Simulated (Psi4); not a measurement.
Property calculation, with input and output: GeHF2 (part 1 of 2)

System: GeHF2, multiplicity 2, SMILES [F][GeH][F].
Method: HF/aug-cc-pVQZ, UHF, dispersion D3(BJ) (Psi4 1.11).

The geometry comes from this level: PBE0-D4/def2-TZVP.

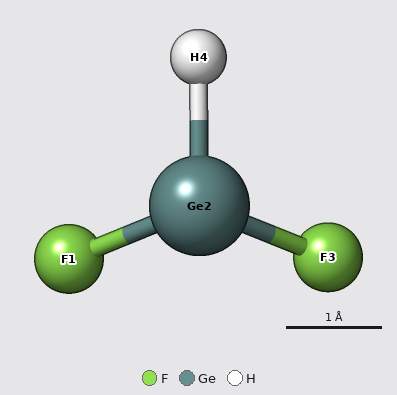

*The structure (ball-and-stick view, seen at a tilt; atoms are numbered from 1 in the order of the input). Sticks mark near contacts.*

### Input (f2geh.json)
```
{
  "schema_name": "qcschema_input",
  "schema_version": 1,
  "molecule": {
    "schema_name": "qcschema_molecule",
    "schema_version": 2,
    "symbols": ["F", "Ge", "F", "H"],
    "geometry": [-0.47299845, -0.0952422, 2.93266597, 0.94372923, -0.16346131, -0.0179524, -0.84432963, -2.33343382, -1.69470639, 0.47847865, 2.47818684, -1.25817965],
    "molecular_charge": 0,
    "molecular_multiplicity": 2,
    "fix_com": true,
    "fix_orientation": true
  },
  "driver": "energy",
  "model": {
    "method": "hf-d3bj2b",
    "basis": "aug-cc-pVQZ"
  },
  "keywords": {
    "reference": "uhf",
    "scf_type": "df",
    "scf_properties": ["MBIS_CHARGES", "MULLIKEN_CHARGES", "MULTIPOLE(3)"]
  }
}
```

Machine: 1 thread of Intel Xeon @ 2.60GHz (Ice Lake), 24 GiB of memory available, shared host.

Run as:
```bash
psi4 --qcschema f2geh.json -n 1 --memory 1600MB
```

### Log
```
Psi4 1.11 release

   => Loading Basis Set <=

    Name: AUG-CC-PVQZ
    Role: ORBITAL
    Keyword: BASIS

   => HF-D3(BJ): Empirical Dispersion <=

        s6 =       1.000000
        s8 =       0.917100
        a1 =       0.338500
        a2 =       2.883000

         ---------------------------------------------------------
                                   SCF
                              UHF Reference
                        1 Threads,   1525 MiB Core
         ---------------------------------------------------------

  ==> Geometry <==

    Molecular point group: c1
    Full point group: C1

    Geometry (in Bohr), charge = 0, multiplicity = 2:

       Center              X                  Y                   Z               Mass
    ------------   -----------------  -----------------  -----------------  -----------------
         F           -0.472998450000    -0.095242200000     2.932665970000    18.998403162730
         GE           0.943729230000    -0.163461310000    -0.017952400000    73.921177761000
         F           -0.844329630000    -2.333433820000    -1.694706390000    18.998403162730
         H            0.478478650000     2.478186840000    -1.258179650000     1.007825032230

  Running in c1 symmetry.

  Rotational constants: A =      0.36961  B =      0.19544  C =      0.16743 [cm^-1]
  Rotational constants: A =  11080.72042  B =   5859.21427  C =   5019.38014 [MHz]
  Nuclear repulsion =  206.082072830856561

  Charge       = 0
  Multiplicity = 2
  Electrons    = 51
  Nalpha       = 26
  Nbeta        = 25

  ==> Algorithm <==

  SCF Algorithm Type is DF.
  DIIS enabled.
  MOM disabled.
  Fractional occupation disabled.
  Guess Type is SAD.
  Energy threshold   = 1.00e-06
  Density threshold  = 1.00e-06
  Integral threshold = 1.00e-12

  ==> Primary Basis <==

  Basis Set: AUG-CC-PVQZ
    Blend: AUG-CC-PVQZ
    Number of shells: 79
    Number of basis functions: 299
    Number of Cartesian functions: 384
    Spherical Harmonics?: true
    Max angular momentum: 4

   => Loading Basis Set <=

    Name: (AUG-CC-PVQZ AUX)
    Role: JKFIT
    Keyword: DF_BASIS_SCF

  ==> Integral Setup <==

  DFHelper Memory: AOs need 0.436 GiB; user supplied 1.118 GiB.
  SCF_SUBTYPE=INCORE selected. In-core MEM_DF algorithm will be used.
  Using in-core AOs.

  ==> MemDFJK: Density-Fitted J/K Matrices <==

    J tasked:                   Yes
    K tasked:                   Yes
    wK tasked:                   No
    Memory [MiB]:              1144
    Algorithm:                 Core
    Schwarz Cutoff:           1E-12
    Mask sparsity (%):       2.1946
    Fitting Condition:        1E-10

   => Auxiliary Basis Set <=

  Basis Set: (AUG-CC-PVQZ AUX)
    Blend: AUG-CC-PVQZ-JKFIT
    Number of shells: 146
    Number of basis functions: 630
    Number of Cartesian functions: 868
    Spherical Harmonics?: true
    Max angular momentum: 5

  Minimum eigenvalue in the overlap matrix is 4.9333443608E-05.
  Reciprocal condition number of the overlap matrix is 6.1869371278E-06.
    Using symmetric orthogonalization.

  ==> Pre-Iterations <==

  SCF Guess: Superposition of Atomic Densities via on-the-fly atomic UHF (no occupation information).

   -------------------------
    Irrep   Nso     Nmo
   -------------------------
     A        299     299
   -------------------------
    Total     299     299
   -------------------------

  ==> Iterations <==

                           Total Energy        Delta E     RMS |[F,P]|

   @DF-UHF iter SAD: -2270.38743436484674   -2.27039e+03   0.00000e+00
   @DF-UHF iter   1: -2274.07007220358537   -3.68264e+00   7.65306e-03 DIIS/ADIIS
   @DF-UHF iter   2: -2274.61871599034384   -5.48644e-01   5.79501e-03 DIIS/ADIIS
   @DF-UHF iter   3: -2275.02333081853294   -4.04615e-01   2.51078e-04 DIIS/ADIIS
   @DF-UHF iter   4: -2275.02679417967738   -3.46336e-03   1.06428e-04 DIIS/ADIIS
   @DF-UHF iter   5: -2275.02732300169328   -5.28822e-04   3.86564e-05 DIIS
   @DF-UHF iter   6: -2275.02747335392860   -1.50352e-04   1.20430e-05 DIIS
   @DF-UHF iter   7: -2275.02749559965150   -2.22457e-05   3.71903e-06 DIIS
   @DF-UHF iter   8: -2275.02749770219680   -2.10255e-06   1.45268e-06 DIIS
   @DF-UHF iter   9: -2275.02749805216081   -3.49964e-07   4.71648e-07 DIIS
  Energy and wave function converged.

  ==> Post-Iterations <==

   @Spin Contamination Metric:   8.697314803E-03
   @S^2 Expected:                7.500000000E-01
   @S^2 Observed:                7.586973148E-01
   @S   Expected:                5.000000000E-01
   @S   Observed:                5.000000000E-01

    Orbital Energies [Eh]
    ---------------------

    Alpha Occupied:

       1A   -405.306906     2A    -52.209091     3A    -46.297827
       4A    -46.295937     5A    -46.295467     6A    -26.279595
       7A    -26.279582     8A     -7.259333     9A     -5.237505
      10A     -5.231985    11A     -5.230374    12A     -1.726627
      13A     -1.717129    14A     -1.708405    15A     -1.706222
      16A     -1.705218    17A     -1.567065    18A     -1.543544
      19A     -0.790507    20A     -0.681266    21A     -0.671410
      22A     -0.664630    23A     -0.643035    24A     -0.625040
      25A     -0.577746    26A     -0.402148

    Alpha Virtual:

      27A      0.026899    28A      0.033585    29A      0.037577
      30A      0.040491    31A      0.091997    32A      0.092008
      33A      0.094620    34A      0.106364    35A      0.109584
      36A      0.121696    37A      0.122214    38A      0.131442
      39A      0.167343    40A      0.205252    41A      0.213902
      42A      0.215626    43A      0.237303    44A      0.244126
      45A      0.245433    46A      0.252188    47A      0.267774
      48A      0.270102    49A      0.286495    50A      0.286593
      51A      0.322409    52A      0.331888    53A      0.349703
      54A      0.350886    55A      0.364114    56A      0.375084
      57A      0.385822    58A      0.423695    59A      0.438090
      60A      0.450917    61A      0.459589    62A      0.464479
      63A      0.480513    64A      0.495767    65A      0.522386
      66A      0.600724    67A      0.638189    68A      0.688084
      69A      0.691114    70A      0.723892    71A      0.735467
      72A      0.736570    73A      0.750283    74A      0.760552
      75A      0.768076    76A      0.779730    77A      0.800723
      78A      0.806199    79A      0.844649    80A      0.856715
      81A      0.883102    82A      0.919463    83A      0.921519
      84A      0.926998    85A      0.938978    86A      0.991155
      87A      1.001849    88A      1.011994    89A      1.015540
      90A      1.022890    91A      1.030766    92A      1.052817
      93A      1.065086    94A      1.093893    95A      1.096853
      96A      1.146689    97A      1.154149    98A      1.184186
      99A      1.200039   100A      1.201252   101A      1.238879
     102A      1.246260   103A      1.277751   104A      1.295378
     105A      1.297597   106A      1.333390   107A      1.421668
     108A      1.432932   109A      1.472241   110A      1.499341
     111A      1.526228   112A      1.570390   113A      1.593996
     114A      1.663592   115A      1.726213   116A      1.775476
     117A      1.787790   118A      1.850343   119A      1.874273
     120A      1.886805   121A      1.943526   122A      1.950703
     123A      1.989191   124A      2.005406   125A      2.012834
     126A      2.040022   127A      2.099337   128A      2.123424
     129A      2.131745   130A      2.165866   131A      2.190219
     132A      2.190450   133A      2.211992   134A      2.237494
     135A      2.245749   136A      2.258027   137A      2.259291
     138A      2.265343   139A      2.294197   140A      2.321288
     141A      2.344264   142A      2.345439   143A      2.374960
     144A      2.408612   145A      2.449926   146A      2.457071
     147A      2.534269   148A      2.552085   149A      2.563274
     150A      2.608367   151A      2.609371   152A      2.630558
     153A      2.654644   154A      2.665660   155A      2.698852
     156A      2.727980   157A      2.754126   158A      2.789246
     159A      2.795986   160A      2.833185   161A      2.834818
     162A      2.847674   163A      2.860615   164A      2.885862
     165A      2.964055   166A      3.040307   167A      3.056506
     168A      3.175140   169A      3.188488   170A      3.243927
     171A      3.310417   172A      3.343358   173A      3.364308
     174A      3.440170   175A      3.588248   176A      3.634226
     177A      3.639797   178A      3.691810   179A      3.830652
     180A      3.858883   181A      3.894645   182A      4.039580
     183A      4.074520   184A      4.319226   185A      4.375116
     186A      4.748233   187A      4.756611   188A      4.759260
     189A      4.767441   190A      4.780153   191A      4.857204
     192A      4.865669   193A      4.938562   194A      4.954507
     195A      5.131643   196A      5.170918   197A      5.187118
     198A      5.251480   199A      5.282478   200A      5.363456
     201A      5.378901   202A      5.413958   203A      5.477649
     204A      5.614215   205A      5.629626   206A      5.654761
     207A      5.676550   208A      5.695285   209A      5.827766
     210A      5.862743   211A      5.877962   212A      5.898710
     213A      5.908381   214A      5.918893   215A      5.943616
     216A      5.969632   217A      5.983594   218A      5.984227
     219A      5.998986   220A      6.072691   221A      6.113518
     222A      6.155864   223A      6.162194   224A      6.281492
     225A      6.549382   226A      6.604393   227A      6.614839
     228A      6.663610   229A      6.673788   230A      6.727912
     231A      6.830254   232A      6.881479   233A      6.920384
     234A      6.960958   235A      6.979367   236A      7.085746
     237A      7.122649   238A      7.736121   239A      7.783892
     240A      8.080943   241A      8.455603   242A      8.491795
     243A      8.573874   244A      8.660732   245A      9.154507
     246A      9.232985   247A      9.271007   248A      9.558928
     249A     10.988500   250A     13.325091   251A     13.326355
     252A     13.363740   253A     13.380291   254A     13.690243
     255A     13.693513   256A     13.697770   257A     13.698408
     258A     13.709127   259A     13.741492   260A     13.744181
     261A     13.787351   262A     13.830244   263A     13.893597
     264A     13.909088   265A     13.965888   266A     14.012381
     267A     14.045136   268A     14.051042   269A     14.061369
     270A     14.103154   271A     14.181210   272A     14.285787
     273A     14.291101   274A     15.920443   275A     15.932532
     276A     15.943061   277A     15.955301   278A     16.077076
     279A     16.086362   280A     16.106789   281A     16.128077
     282A     16.146383   283A     16.161851   284A     16.164238
     285A     16.185059   286A     16.234180   287A     16.263063
     288A     16.820241   289A     16.856779   290A     16.866824
     291A     16.893362   292A     17.195947   293A     17.210592
     294A     17.304305   295A     17.332281   296A     17.356057
     297A     17.400837   298A     54.668335   299A     54.836974

    Beta Occupied:

       1A   -405.304428     2A    -52.207165     3A    -46.295463
       4A    -46.295148     5A    -46.294279     6A    -26.276070
       7A    -26.276056     8A     -7.252819     9A     -5.231001
      10A     -5.230335    11A     -5.225284    12A     -1.724845
      13A     -1.714278    14A     -1.703820    15A     -1.703802
      16A     -1.702806    17A     -1.556805    18A     -1.533953
      19A     -0.759790    20A     -0.665478    21A     -0.662176
      22A     -0.644732    23A     -0.627350    24A     -0.622002
      25A     -0.536349

    Beta Virtual:
```

Timing: the Psi4 run behind this (4 atoms in its input) took 20 s of wall time on one thread of Intel Xeon at 2.6 GHz (Ice Lake). The machine was shared with other jobs.
